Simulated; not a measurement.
# MgC2: a trial structure relaxed

The task: take a trial cell of MgC2 to zero force and stress.

Program: an electronic-structure code. Level of theory: DFT PBE, scalar-relativistic, plane waves, PAW. These are calculated values, not measurements.

## 1. Starting point

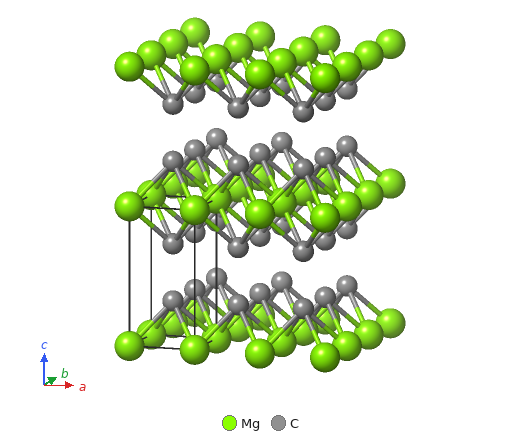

The starting structure, seen slightly off an axis (magnesium green, carbon grey). 3×3×2 cells are drawn. Atoms on the faces are drawn again on the opposite ones.

Coordinates:

```cif
data_structure
_symmetry_space_group_name_H-M 'P4/mmm'
_symmetry_Int_Tables_number 123
_cell_length_a 2.6856
_cell_length_b 2.6856
_cell_length_c 5.5412
_cell_angle_alpha 90.000
_cell_angle_beta 90.000
_cell_angle_gamma 90.000
_cell_volume 39.97
loop_
_atom_site_label
_atom_site_type_symbol
_atom_site_symmetry_multiplicity
_atom_site_Wyckoff_symbol
_atom_site_fract_x
_atom_site_fract_y
_atom_site_fract_z
_atom_site_occupancy
Mg1 Mg 1 a 0.00000 0.00000 0.00000 1
C1 C 2 h 0.50000 0.50000 0.29500 1
```

A structure generator made this guess: species swapped into a database cell of Ga2Cu (P4/mmm, No. 123), with C on the Ga sites and Mg on the Cu sites. Lengths come from tabulated atomic sizes and are only a guess.

## 2. The guess as it stands, on a coarse mesh

input.yaml

```yaml
crystal:
  lattice:
    - [2.6856442, 0.0, 0.0]
    - [0.0, 2.6856442, 0.0]
    - [0.0, 0.0, 5.54115813]
  atoms:
    - { symbol: Mg, position: [0.0, 0.0, 0.0] }
    - { symbol: C, position: [0.5, 0.5, 0.29499999] }
    - { symbol: C, position: [0.5, 0.5, 0.70500001] }
basis:
  ecutwfc: 420
kpoints:
  mp_grid: { grid: [6, 6, 4] }
hamiltonian:
  xc: pbe
scf:
  occupations: { method: gaussian, width: 0.1 }
  lower_state_search: "off"
output:
  forces: true
  stress: true
  eigenvalues: true
```

On the command line:

```bash
$ dft run input.yaml --threads 1 --pin off --max-ram 2048MiB --backend cpu --events-out ev --progress --plain --runs-dir out
```

The log of the run, shortened:

```text
[...]
SCF converged after 8 iterations
Free energy (F): -2417.706452 eV
[...]
E sigma→0 (E₀):  -2417.703724 eV
Entropy (-TS):   -0.005456 eV (-1.819 meV/atom)
Fermi energy:    5.290258 eV
[...]
--- Forces (eV/Å), atoms counted from 1 ---
  atom   1  Mg    -0.00000000     0.00000000     0.00000000
  atom   2  C      0.00000000     0.00000000     1.23993766
  atom   3  C      0.00000000     0.00000000    -1.23993766
[...]
--- Stress (GPa, compression-positive) ---
       -8.885768       0.000000       0.000000
        0.000000      -8.885768       0.000000
        0.000000       0.000000     -41.703558
  P = ⅓ Tr σ = -19.8250 GPa (-198.250 kbar)
--- Band table (eV; the first three rows and the last of 30) ---
  k-point 0: bands = ["-70.0711", "-36.8062", "-36.8062", "-36.7588", "-6.7677", "-4.3848", "0.0274", "7.5525", "7.5525", "7.7580", "8.4425", "8.4425", "10.8604"]
[...]
```

Wall time 0.95 s (1 thread of Arm Neoverse V2, shared host); peak memory 0.27 GiB.

From the probe: pressure -19.8 GPa, largest force 1.24 eV/Å, gap on this mesh none (metal). A guess like this is first relaxed loosely on the coarse mesh.

## 3. A loose first relaxation

input.yaml: that of step 2 with these lines changed.

```diff
@@ -22 +22,6 @@
   eigenvalues: true
+relax:
+  adjacent_minimum: "off"
+  f_tol: 0.04
+  max_steps: 70
+  cell: { stress_tol: 0.4 }
```

On the command line:

```bash
$ dft run input.yaml --threads 1 --pin off --max-ram 2048MiB --backend cpu --events-out ev --progress --plain --runs-dir out
```

The log of the run:

```text
Warning: RAYON_NUM_THREADS=1 ignored (pool sized by the plan → 1); use --threads N
Engine: dft, aarch64-unknown-linux-gnu
Pseudopotentials: kind: paw
Pseudopotential: Mg, paw, valence charge 10, recommended cutoff 420 eV (normal), Mg.paw
Pseudopotential: C, paw, valence charge 4, recommended cutoff 420 eV (normal), C.paw
Functional definition: PBE
  parameter kappa = 0.804
  parameter beta = 0.06672455060314922
  exchange = pbe_x(kappa = kappa, mu = beta*pi^2/3)
  correlation = pbe_c(beta = beta)
Crystal: 3 atoms, lattice volume = 39.967 Å³
Basis set: ecut = 420 eV, 799 PW (Γ), exchange–correlation on 36×36×80 points (8 copies of the dense FFT grid, shifted against one another)
Bands: 13, of which v1, the nominal top of the filled ones, is band 9 counted from 1 (8 counted from 0)
Symmetry: 16 space group operations
Space group: P4/mmm (ITA 123), of the structure as read, at distance tolerance 3.4e-5 Å
k-points: 30 of 144
Non-local potential: Mg, projectors of the file, l = 0: 3, l = 1: 2, l = 2: 1
Non-local potential: C, projectors of the file, l = 0: 2, l = 1: 2, l = 2: 1
PAW form: soft (Blöchl's): semilocal exchange-correlation on the pseudo side does not see the compensation charge
PAW one-centre angular grid: Mg, 110 points (default); XC on 64 Gauss nodes
PAW one-centre angular grid: C, 110 points (default); XC on 64 Gauss nodes
Initial density: superposition of atomic densities (neutral atoms: chi_scale 0, normalization atom), corrected by the library's trained network
Initial wavefunctions: pseudopotential atomic-orbital guess
Functional: x = pbe(κ = 0.804, μ = 0.2195149727645171), c = pbe(β = 0.06672455060314922)
SCF iter   1: F=—  HF=-2417.707276 eV  |F-HF|=—  |Δ(HF+E_count)|=         —  Δρ=3.52e-3  dr2=3.47e-3  ethr=1.77e-3  ⟨swp⟩=5.3  Hψ=2043  notcnv=0
preconditioner: auto → none  [metal: Δε(μ)=0.051 eV  Ē_g=7.920 eV  σ=0.100 eV  W_gap=0.28  n_scr=8 (ndim 8)  ℏωp=18.6 eV  f_vac=0.003  D(μ)=1.11/eV (n_scr^D=2)  sad-step TF]
SCF iter   2: F=—  HF=-2417.706359 eV  |F-HF|=—  |Δ(HF+E_count)|=   9.17e-4  Δρ=2.01e-3  dr2=1.29e-3  ethr=1.93e-5  ⟨swp⟩=2.3  Hψ=761  notcnv=0
SCF iter   3: F=—  HF=-2417.706819 eV  |F-HF|=—  |Δ(HF+E_count)|=   4.60e-4  Δρ=1.10e-3  dr2=1.72e-3  ethr=7.15e-6  ⟨swp⟩=2.3  Hψ=559  notcnv=0
SCF iter   4: F=—  HF=-2417.706379 eV  |F-HF|=—  |Δ(HF+E_count)|=   4.40e-4  Δρ=3.80e-4  dr2=1.47e-4  ethr=7.15e-6  ⟨swp⟩=2.0  Hψ=464  notcnv=0
SCF iter   5: F=—  HF=-2417.706343 eV  |F-HF|=—  |Δ(HF+E_count)|=   3.52e-5  Δρ=5.79e-5  dr2=7.95e-7  ethr=8.16e-7  ⟨swp⟩=2.0  Hψ=464  notcnv=0
SCF iter   6: F=—  HF=-2417.706453 eV  |F-HF|=—  |Δ(HF+E_count)|=   1.09e-4  Δρ=3.22e-5  dr2=1.46e-6  ethr=5.56e-10  ⟨swp⟩=7.6  Hψ=2032  notcnv=0
SCF iter   7: F=—  HF=-2417.706452 eV  |F-HF|=—  |Δ(HF+E_count)|=   3.40e-7  Δρ=1.23e-5  dr2=1.90e-7  ethr=4.42e-9  ⟨swp⟩=2.0  Hψ=461  notcnv=0
SCF iter   8: F=-2417.706452 eV  HF=-2417.706452 eV  |F-HF|=5.70e-9  |Δ(HF+E_count)|=   5.44e-8  Δρ=2.50e-6  dr2=6.49e-9  ethr=5.56e-10  ⟨swp⟩=4.5  Hψ=1259  notcnv=0
SCF 1 converged in 8 iterations: F = -2417.706452 eV  dr2 = 6.49e-9
relax step   1: F+E_penalty+E_count = -2417.70645213 eV  Δ(F+E_penalty+E_count) = +0.000e0 eV  max|allowed force component| = 1.240e0 eV/Å  Δτ_max = 0.0000 Å  P = -19.825 GPa  Ω = 39.967 Å³  (8 SCF iters, dr2 threshold 1.00e-7 eV, accepted)
Crystal: 3 atoms, lattice volume = 37.264 Å³
Basis set: ecut = 420 eV, 733 PW (Γ), exchange–correlation on 36×36×80 points (8 copies of the dense FFT grid, shifted against one another)
Initial density: handed on by an earlier stage of this run
Initial wavefunctions: those handed on with the density
iter 1 solved again at ethr=4.03e-4 eV; its pass at ethr=3.10e-3 eV (dr2=7.25e-2 eV) is discarded
SCF iter   1: F=—  HF=-2418.492921 eV  |F-HF|=—  |Δ(HF+E_count)|=         —  Δρ=1.39e-2  dr2=7.29e-2  ethr=4.03e-4  ⟨swp⟩=1.0  Hψ=2549  notcnv=0
preconditioner: auto → none  [metal: Δε(μ)=0.121 eV  Ē_g=8.492 eV  σ=0.100 eV  W_gap=0.49  n_scr=8 (ndim 8)  ℏωp=19.2 eV  f_vac=0.000  D(μ)=1.78/eV (n_scr^D=16)]
SCF iter   2: F=—  HF=-2418.470289 eV  |F-HF|=—  |Δ(HF+E_count)|=   2.26e-2  Δρ=4.07e-3  dr2=6.22e-3  ethr=4.03e-4  ⟨swp⟩=2.0  Hψ=601  notcnv=0
SCF iter   3: F=—  HF=-2418.469266 eV  |F-HF|=—  |Δ(HF+E_count)|=   1.02e-3  Δρ=1.74e-3  dr2=6.58e-4  ethr=3.46e-5  ⟨swp⟩=1.6  Hψ=421  notcnv=0
SCF iter   4: F=—  HF=-2418.469252 eV  |F-HF|=—  |Δ(HF+E_count)|=   1.36e-5  Δρ=2.41e-4  dr2=9.29e-6  ethr=3.66e-6  ⟨swp⟩=2.0  Hψ=502  notcnv=0
SCF iter   5: F=—  HF=-2418.469361 eV  |F-HF|=—  |Δ(HF+E_count)|=   1.08e-4  Δρ=2.09e-5  dr2=1.42e-7  ethr=1.67e-9  ⟨swp⟩=4.2  Hψ=1929  notcnv=0
SCF iter   6: F=-2418.469361 eV  HF=-2418.469361 eV  |F-HF|=2.01e-9  |Δ(HF+E_count)|=   5.06e-8  Δρ=4.60e-6  dr2=6.26e-9  ethr=7.90e-10  ⟨swp⟩=2.0  Hψ=1313  notcnv=0
SCF 2 converged in 6 iterations: F = -2418.469361 eV  dr2 = 6.26e-9
relax step   2: F+E_penalty+E_count = -2418.46936056 eV  Δ(F+E_penalty+E_count) = -7.629e-1 eV  max|allowed force component| = 1.966e0 eV/Å  Δτ_max = 0.0587 Å  P = -20.603 GPa  Ω = 37.264 Å³  energy of the carried Pulay correction = +4.065e-3 eV  (6 SCF iters, dr2 threshold 3.00e-7 eV, accepted)
Crystal: 3 atoms, lattice volume = 34.773 Å³
Basis set: ecut = 420 eV, 677 PW (Γ), exchange–correlation on 36×36×80 points (8 copies of the dense FFT grid, shifted against one another)
iter 1 solved again at ethr=3.85e-4 eV; its pass at ethr=3.10e-3 eV (dr2=6.92e-2 eV) is discarded
SCF iter   1: F=—  HF=-2419.548818 eV  |F-HF|=—  |Δ(HF+E_count)|=         —  Δρ=1.67e-2  dr2=6.97e-2  ethr=3.85e-4  ⟨swp⟩=1.0  Hψ=2554  notcnv=0
preconditioner: auto → none  [metal: Δε(μ)=0.050 eV  Ē_g=9.338 eV  σ=0.100 eV  W_gap=0.26  n_scr=6 (ndim 8)  ℏωp=19.9 eV  f_vac=0.000  D(μ)=2.18/eV (n_scr^D=20)]
SCF iter   2: F=—  HF=-2419.527326 eV  |F-HF|=—  |Δ(HF+E_count)|=   2.15e-2  Δρ=5.76e-3  dr2=7.87e-3  ethr=3.85e-4  ⟨swp⟩=2.0  Hψ=606  notcnv=0
SCF iter   3: F=—  HF=-2419.525602 eV  |F-HF|=—  |Δ(HF+E_count)|=   1.72e-3  Δρ=1.20e-3  dr2=4.16e-4  ethr=4.37e-5  ⟨swp⟩=2.0  Hψ=503  notcnv=0
SCF iter   4: F=—  HF=-2419.525540 eV  |F-HF|=—  |Δ(HF+E_count)|=   6.19e-5  Δρ=4.60e-4  dr2=2.98e-5  ethr=2.31e-6  ⟨swp⟩=2.0  Hψ=475  notcnv=0
SCF iter   5: F=—  HF=-2419.525634 eV  |F-HF|=—  |Δ(HF+E_count)|=   9.40e-5  Δρ=5.39e-5  dr2=3.58e-7  ethr=1.65e-7  ⟨swp⟩=1.6  Hψ=480  notcnv=0
SCF iter   6: F=-2419.525634 eV  HF=-2419.525634 eV  |F-HF|=3.18e-10  |Δ(HF+E_count)|=   1.83e-7  Δρ=4.60e-6  dr2=4.14e-9  ethr=1.67e-9  ⟨swp⟩=5.1  Hψ=1685  notcnv=0
SCF 3 converged in 6 iterations: F = -2419.525634 eV  dr2 = 4.14e-9
relax step   3: F+E_penalty+E_count = -2419.52563388 eV  Δ(F+E_penalty+E_count) = -1.056e0 eV  max|allowed force component| = 3.280e0 eV/Å  Δτ_max = 0.0806 Å  P = -22.182 GPa  Ω = 34.773 Å³  energy of the carried Pulay correction = +8.074e-3 eV  (6 SCF iters, dr2 threshold 3.00e-7 eV, accepted)
[... from here on, the SCF cycles and remarks between the steps are left out ...]
relax step   4: F+E_penalty+E_count = -2420.91301415 eV  Δ(F+E_penalty+E_count) = -1.387e0 eV  max|allowed force component| = 3.632e0 eV/Å  Δτ_max = 0.1030 Å  P = -15.503 GPa  Ω = 32.768 Å³  energy of the carried Pulay correction = +1.150e-2 eV  (6 SCF iters, dr2 threshold 3.00e-7 eV, accepted)
relax step   5: F+E_penalty+E_count = -2421.73767094 eV  Δ(F+E_penalty+E_count) = -8.247e-1 eV  max|allowed force component| = 2.705e0 eV/Å  Δτ_max = 0.1173 Å  P = +13.231 GPa  Ω = 31.206 Å³  energy of the carried Pulay correction = +1.430e-2 eV  (8 SCF iters, dr2 threshold 3.00e-7 eV, accepted)
relax step   6: F+E_penalty+E_count = -2422.15564038 eV  Δ(F+E_penalty+E_count) = -4.180e-1 eV  max|allowed force component| = 3.184e-1 eV/Å  Δτ_max = 0.0711 Å  P = +9.346 GPa  Ω = 31.710 Å³  energy of the carried Pulay correction = +1.339e-2 eV  (6 SCF iters, dr2 threshold 3.00e-7 eV, accepted)
relax step   7: F+E_penalty+E_count = -2422.22633203 eV  Δ(F+E_penalty+E_count) = -7.069e-2 eV  max|allowed force component| = 5.413e-1 eV/Å  Δτ_max = 0.0044 Å  P = +10.261 GPa  Ω = 32.391 Å³  energy of the carried Pulay correction = +1.217e-2 eV  (6 SCF iters, dr2 threshold 3.00e-7 eV, accepted)
relax step   8: F+E_penalty+E_count = -2422.33722659 eV  Δ(F+E_penalty+E_count) = -1.109e-1 eV  max|allowed force component| = 1.024e0 eV/Å  Δτ_max = 0.0232 Å  P = +2.347 GPa  Ω = 34.716 Å³  energy of the carried Pulay correction = +8.169e-3 eV  (6 SCF iters, dr2 threshold 3.00e-7 eV, accepted)
relax step   9: F+E_penalty+E_count = -2422.35163688 eV  Δ(F+E_penalty+E_count) = -1.441e-2 eV  max|allowed force component| = 8.347e-1 eV/Å  Δτ_max = 0.0037 Å  P = +1.191 GPa  Ω = 36.955 Å³  energy of the carried Pulay correction = +4.549e-3 eV  (6 SCF iters, dr2 threshold 3.00e-7 eV, accepted)
relax step  10: F+E_penalty+E_count = -2422.37804626 eV  Δ(F+E_penalty+E_count) = -2.641e-2 eV  max|allowed force component| = 1.511e-1 eV/Å  Δτ_max = 0.0152 Å  P = +0.529 GPa  Ω = 36.398 Å³  energy of the carried Pulay correction = +5.429e-3 eV  (6 SCF iters, dr2 threshold 3.00e-7 eV, accepted)
relax step  11: F+E_penalty+E_count = -2422.37884044 eV  Δ(F+E_penalty+E_count) = -7.942e-4 eV  max|allowed force component| = 1.824e-2 eV/Å  Δτ_max = 0.0015 Å  P = +0.210 GPa  Ω = 36.682 Å³  energy of the carried Pulay correction = +4.979e-3 eV  (6 SCF iters, dr2 threshold 3.00e-7 eV, accepted)
relax step  12: F+E_penalty+E_count = -2422.40931321 eV  Δ(F+E_penalty+E_count) = -3.047e-2 eV  max|allowed force component| = 3.966e-2 eV/Å  Δτ_max = 0.0000 Å  P = +0.994 GPa  Ω = 36.682 Å³  stress off target by 1.57e0 GPa  SCF on the basis re-selected at this cell (its energy is not comparable with the rows above)  (6 SCF iters)
relax step  13: F+E_penalty+E_count = -2422.41141063 eV  Δ(F+E_penalty+E_count) = -2.097e-3 eV  max|allowed force component| = 1.556e-2 eV/Å  Δτ_max = 0.0025 Å  P = +0.165 GPa  Ω = 37.224 Å³  energy of the carried Pulay correction = -1.043e-3 eV  (6 SCF iters, dr2 threshold 3.00e-7 eV, accepted)
relax step  14: F+E_penalty+E_count = -2422.41245712 eV  Δ(F+E_penalty+E_count) = -1.046e-3 eV  max|allowed force component| = 1.527e-2 eV/Å  Δτ_max = 0.0000 Å  P = +0.201 GPa  Ω = 37.224 Å³  stress off target by 4.07e-1 GPa  SCF on the basis re-selected at this cell (its energy is not comparable with the rows above)  (6 SCF iters)
relax step  15: F+E_penalty+E_count = -2422.41238673 eV  Δ(F+E_penalty+E_count) = +7.039e-5 eV  max|allowed force component| = 1.471e-2 eV/Å  Δτ_max = 0.0013 Å  P = +0.043 GPa  Ω = 37.307 Å³  energy of the carried Pulay correction = -1.389e-4 eV  (6 SCF iters, dr2 threshold 3.00e-7 eV, accepted)
iter 1 solved again at ethr=2.15e-8 eV; its pass at ethr=3.10e-3 eV (dr2=3.87e-6 eV) is discarded
SCF iter   1: F=—  HF=-2422.412536 eV  |F-HF|=—  |Δ(HF+E_count)|=         —  Δρ=1.96e-5  dr2=6.86e-9  ethr=2.15e-8  ⟨swp⟩=4.2  Hψ=3291  notcnv=0
preconditioner: auto → none  [insulator: Δε(μ)=0.181 eV  Ē_g=10.656 eV  σ=0.100 eV  W_gap=0.55  n_scr=6 (ndim 8)  ℏωp=19.2 eV  f_vac=0.000  D(μ)=1.47/eV (n_scr^D=14)  ε∞_Penn≈4.3]
SCF iter   2: F=—  HF=-2422.412525 eV  |F-HF|=—  |Δ(HF+E_count)|=   1.14e-5  Δρ=9.98e-6  dr2=1.76e-9  ethr=3.81e-11  ⟨swp⟩=2.3  Hψ=677  notcnv=0
iter 3 did not close the SCF: its close was put off for the readings that it lacked (scf_convergence_deferred on its scf_iter line)
SCF iter   3: F=-2422.412525 eV  HF=-2422.412525 eV  |F-HF|=3.44e-10  |Δ(HF+E_count)|=   2.91e-7  Δρ=5.02e-7  dr2=2.60e-11  ethr=9.76e-12  ⟨swp⟩=2.0  Hψ=542  notcnv=0
iter 4 did not close the SCF: its close was put off for the readings that it lacked (scf_convergence_deferred on its scf_iter line)
SCF iter   4: F=-2422.412525 eV  HF=-2422.412525 eV  |F-HF|=1.09e-11  |Δ(HF+E_count)|=  3.36e-10  Δρ=1.59e-7  dr2=3.07e-12  ethr=1.00e-12  ⟨swp⟩=1.0  Hψ=391  notcnv=0
iter 5 did not close the SCF: its close was put off for the readings that it lacked (scf_convergence_deferred on its scf_iter line)
SCF iter   5: F=-2422.412525 eV  HF=-2422.412525 eV  |F-HF|=0.00e0  |Δ(HF+E_count)|=  1.05e-11  Δρ=2.88e-8  dr2=1.15e-13  ethr=1.00e-12  ⟨swp⟩=1.0  Hψ=390  notcnv=0
iter 6 did not close the SCF: its close was put off for the readings that it lacked (scf_convergence_deferred on its scf_iter line)
SCF iter   6: F=-2422.412525 eV  HF=-2422.412525 eV  |F-HF|=9.09e-13  |Δ(HF+E_count)|=  4.55e-13  Δρ=7.37e-9  dr2=1.05e-14  ethr=1.00e-12  ⟨swp⟩=1.0  Hψ=390  notcnv=0
SCF iter   7: F=-2422.412525 eV  HF=-2422.412525 eV  |F-HF|=1.36e-12  |Δ(HF+E_count)|=    0.00e0  Δρ=1.53e-9  dr2=4.21e-16  ethr=1.00e-12  ⟨swp⟩=1.9  Hψ=951  notcnv=0
SCF 16 converged in 7 iterations: F = -2422.412525 eV  dr2 = 4.21e-16
relax step  16: F+E_penalty+E_count = -2422.41252492 eV  Δ(F+E_penalty+E_count) = -1.382e-4 eV  max|allowed force component| = 1.453e-2 eV/Å  Δτ_max = 0.0000 Å  P = +0.045 GPa  Ω = 37.307 Å³  stress off target by 1.14e-1 GPa  SCF on the basis re-selected at this cell (its energy is not comparable with the rows above)  (7 SCF iters)
basis re-selected at this cell: Δ(F+E_penalty+E_count) = -1.382e-4 eV, ΔP = +0.002 GPa vs the last step (what re-selecting the basis moved, of the pressure what is left beyond the Pulay correction that the steps carried, after the strain that the cell walked since its last selection, with what the two solves' SCF thresholds leave and, on support functions, any second-order correction that the steps lacked; it is no measure of the basis error at this ecutwfc). This SCF's stress stands 1.14e-1 GPa from its target on what of the cell is left free (relax.cell.stress_tol is 4.00e-1 GPa) and its largest allowed force component is 1.45e-2 eV/Å (relax.f_tol is 4.00e-2 eV/Å): within both
SCF converged after 7 iterations
Free energy (F): -2422.412525 eV
Harris-Foulkes:  -2422.412525 eV  (|F-HF|=1.36e-12)
Internal energy: -2422.405174 eV  (E = F + TS)
E sigma→0 (E₀):  -2422.408849 eV
Entropy (-TS):   -0.007351 eV (-2.450 meV/atom)
Fermi energy:    5.898841 eV
--- Per-component energies (eV) ---
  E_band       = -353.754186
  E_kinetic    = 249.526728
  E_local      = -1773.856929  (includes V_loc(G=0)·N_el)
  E_nonlocal   = 151.564382
  E_hartree    = 607.218036
  E_xc         = -123.059848
  E_vxc        = -153.574773  (∫ρ·V_xc dr)
  E_paw        = -490.795549  (= ΣΔE_a)
  E_vpaw       = -41.849687  (= ΣTr[D̂ρ^β])
  E_aug_tail   = 0.000020  (compensation charges beyond the density's cutoff)
  E_ewald      = -1043.002015
  E_smearing   = -0.007351  (= −TS)
  E_closure    = 0.000000  (closes the sum)
  Σ components = -2422.412525   (vs F -2422.412525, Δ=0.00e0)
--- Forces (eV/Å), atoms counted from 1 ---
  atom   1  Mg     0.00000000     0.00000000     0.00000000
  atom   2  C      0.00000000     0.00000000    -0.01452844
  atom   3  C      0.00000000     0.00000000     0.01452844
  max |Σ_I F_I| component: 1.73e-18 eV/Å
--- Stress (GPa, compression-positive) ---
        0.011048       0.000000       0.000000
        0.000000       0.011048       0.000000
        0.000000       0.000000       0.114290
  P = ⅓ Tr σ = 0.0455 GPa (0.455 kbar)
--- Band table (eV; the first three rows and the last of 30) ---
  k-point 0: bands = ["-70.0153", "-36.7658", "-36.7570", "-36.7570", "-8.1504", "0.2280", "1.1043", "4.9206", "4.9206", "11.6624", "12.3372", "12.3372", "14.0538"]
  k-point 1: bands = ["-70.0153", "-36.7662", "-36.7570", "-36.7570", "-7.9803", "-1.5704", "3.1846", "5.0775", "5.0775", "11.5496", "11.5496", "12.1320", "13.4498"]
  k-point 2: bands = ["-70.0153", "-36.7666", "-36.7570", "-36.7570", "-7.7851", "-2.4810", "4.4259", "5.2537", "5.2537", "10.8761", "10.8761", "12.3988", "13.0705"]
  k-point 29: bands = ["-70.0115", "-36.7817", "-36.7817", "-36.7611", "-6.4456", "0.6848", "2.5524", "2.5524", "6.2466", "6.2466", "6.3258", "10.9241", "11.8320"]
--- Relaxed structure (13 steps of the walk, 13 accepted, 3 SCFs on fresh bases) ---
  F+E_penalty+E_count = -2422.41252492 eV   max|allowed force component| = 1.453e-2 eV/Å   (the final SCF, on the basis selected at the relaxed cell)
  cell:  # Å, volume = 37.3068 Å³
    - [3.039374307586789, 3.101299130058543e-33, 0.0]
    - [3.101299130058543e-33, 3.039374307586788, 0.0]
    - [0.0, 0.0, 4.038496823461593]
  atoms:
    - { symbol: Mg, position: [-7.116111616069194e-34, -4.82515506836866e-35, -2.217519214074907e-19] }
    - { symbol: C, position: [0.49999999999999994, 0.49999999999999994, 0.3442435969819815] }
    - { symbol: C, position: [0.49999999999999994, 0.49999999999999994, 0.6557564030180185] }
```

Wall time 15 s (1 thread of Arm Neoverse V2, shared host); peak memory 0.28 GiB.

Step by step:

```
step  E - E(step 1) (eV/cell)  largest force component (eV/Å)  pressure (GPa)  volume (Å³)
   1                   0.0000                          1.2399          -19.83        39.97
   2                  -0.7629                          1.9665          -20.60        37.26
   3                  -1.8192                          3.2796          -22.18        34.77
   4                  -3.2066                          3.6317          -15.50        32.77
   5                  -4.0312                          2.7048           13.23        31.21
   6                  -4.4492                          0.3184            9.35        31.71
   7                  -4.5199                          0.5413           10.26        32.39
   8                  -4.6308                          1.0241            2.35        34.72
   9                  -4.6452                          0.8347            1.19        36.95
  10                  -4.6716                          0.1511            0.53        36.40
  11                  -4.6724                          0.0182            0.21        36.68
  12                  -4.7029                          0.0397            0.99        36.68
  13                  -4.7050                          0.0156            0.17        37.22
  14                  -4.7060                          0.0153            0.20        37.22
  15                  -4.7059                          0.0147            0.04        37.31
  16                  -4.7061                          0.0145            0.05        37.31
```

Step 1 is the start. Steps 12, 14, 16 each repeat the geometry before them on a plane-wave basis chosen anew, so the energy can jump there without any move.

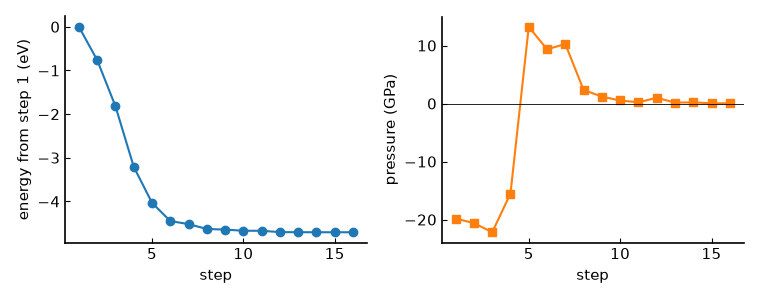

Energy and pressure along the relaxation.

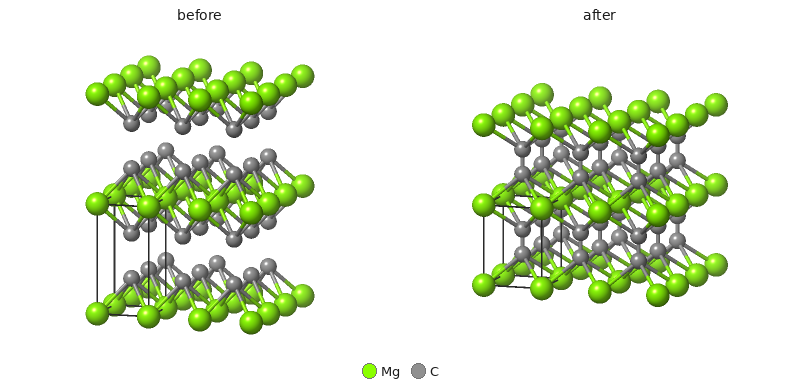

The structure before (left) and after (right) the relaxation, drawn at the same scale.

|  | before | after | change |
| --- | --- | --- | --- |
| a (Å) | 2.686 | 3.039 | +13.2 % |
| b (Å) | 2.686 | 3.039 | +13.2 % |
| c (Å) | 5.541 | 4.038 | -27.1 % |
| volume (Å³/atom) | 13.32 | 12.44 | -6.7 % |
| shortest distance (Å) | 2.272 | 1.258 | -44.6 % |
| space group (0.01 Å) | P4/mmm | P4/mmm | same |

The run keeps the 16 symmetry operations of the start, so it could not have lowered the symmetry.

[end of part 1 of 2]
